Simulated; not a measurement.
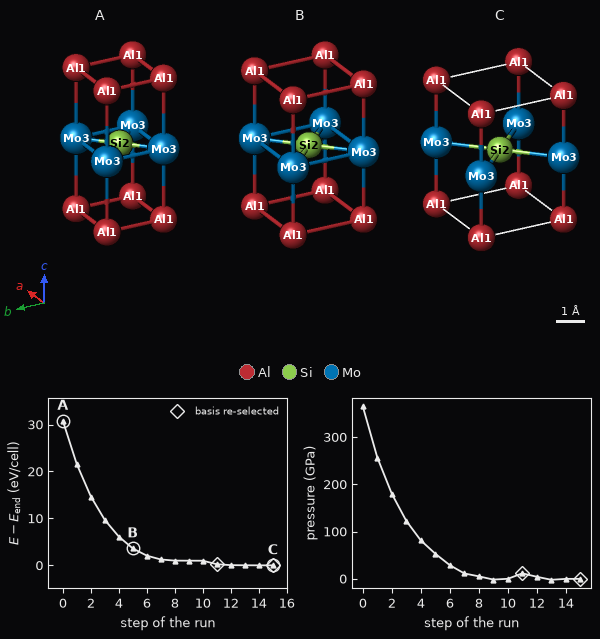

Frames of a relaxation of crystalline AlSiMo (a generated structure, set up in P4/mmm) (coarse preliminary run), marked on the history of the run. The picture is a ball-and-stick view of the cell of the calculation, seen from a free direction.

Computed with DFT PBE, scalar-relativistic, plane waves, PAW. Set-up: plane-wave cutoff 420 eV; k-point mesh 8 × 8 × 4; occupations gaussian; smearing width 0.1 eV; no spin polarisation; cell and atoms relaxed; force threshold 0.04 eV/Å; at most 70 steps.

Question: What happens along the run?

Answer: After 13 accepted moves (15 points after the start) the energy has fallen by 30.780 eV per cell of the calculation. All forces vanish by symmetry, so only the cell relaxes. The pressure goes from 365.03 to −0.21 GPa. At 2 points the geometry stayed and the basis and grid were re-selected for the new cell (energy shift of 0.747 eV per cell of the calculation at most each time). No atom moves by more than 0.005 Å relative to the cell. Cell: a = b 2.380 → 3.458 Å (+45.3 %), c 5.716 → 5.014 Å (−12.3 %). Volume +85.2 %. Some distances before and after: Mo3–Mo3 2.380 → 3.458 Å, Si2–Si2 2.380 → 3.458 Å, Al1–Al1 2.380 → 3.458 Å, Si2–Mo3 1.683 → 2.445 Å. The space group stays P4/mmm (No. 123). From step 0 to 5: volume +48.6 %, energy −27.180 eV per cell of the calculation. From step 5 to 15: volume +24.6 %, energy −3.600 eV per cell of the calculation.

Time and hardware: the PBE cell relaxation behind this (3 atoms in its input) took 9.5 s on one thread of AMD EPYC 9R45 (Zen 5), with a peak memory of 0.43 GiB. Command: `dft run input.yaml --threads 1 --pin off --max-ram 2560MiB --backend cpu --events-out ev --progress --plain --runs-dir out`. The host was shared, so the time is rough. The program was a development build.
